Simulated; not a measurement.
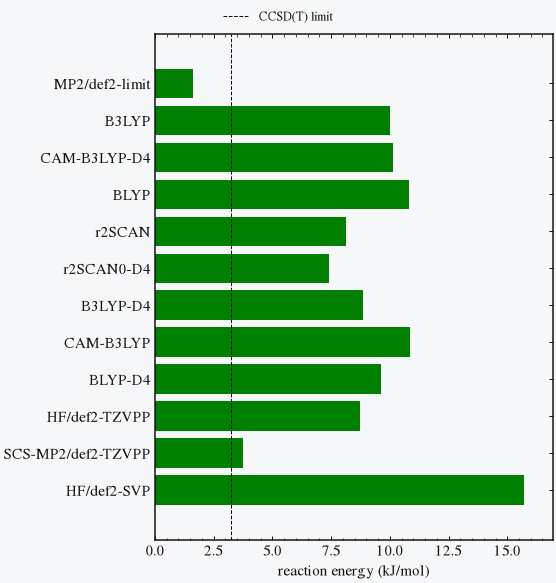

Electronic reaction energy of C₂H₄BCl (ClB1CC1) + HBr (Br) → C₂H₄BBr (BrB1CC1) + HCl (Cl) (SMILES in brackets) at several levels (functionals in def2-TZVPP unless a basis is named), isolated molecules at PBE0-D4 triple-zeta geometries, minima by their frequencies, no zero-point or thermal terms. The line is frozen-core CCSD(T) at the basis limit (MP2 extrapolated from triple and quadruple zeta, plus CCSD(T) less MP2 in a smaller set). No dispersion term is added to B3LYP, BLYP, r2SCAN and CAM-B3LYP. The distance of SCS-MP2/def2-TZVPP and HF/def2-SVP to the limit includes basis error.

Question: What range do the values span, the line included?

Answer: From 1.6 kJ/mol (MP2/def2-limit) to 15.7 kJ/mol (HF/def2-SVP).

Question: Give the values.

Answer:
```csv
level,kJ/mol,less CCSD(T) limit
MP2/def2-limit,1.6,−1.6
B3LYP,10.0,6.8
CAM-B3LYP-D4,10.2,6.9
BLYP,10.8,7.6
r2SCAN,8.1,4.9
r2SCAN0-D4,7.4,4.2
B3LYP-D4,8.9,5.6
CAM-B3LYP,10.9,7.6
BLYP-D4,9.6,6.4
HF/def2-TZVPP,8.7,5.5
SCS-MP2/def2-TZVPP,3.7,0.5
HF/def2-SVP,15.7,12.5
CCSD(T) limit,3.2,0.0
```

Caveats: no scalar relativity up to krypton; outer-core shells are correlated without core-valence functions, which makes the correlated values less sure.
